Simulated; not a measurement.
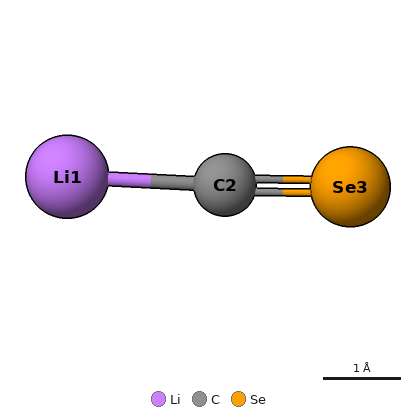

(Drawn from a calculation with the program.)

Charge +1, singlet. Geometry: atoms displaced at random (about 0.02 Å) from a stationary point of PBE0-D4.

**Describe the coordination of atom 2.**

C2 has 2 neighbours (Li1 at 2.07, Se3 at 1.65 Å); the arrangement is linear.

Time and hardware: the PBE-D4/def2-TZVPP run behind this (3 atoms in its input) took 0.5 s (wall time) on 2 threads of Intel Xeon 6975P-C. The host was shared, and the program was a development build.
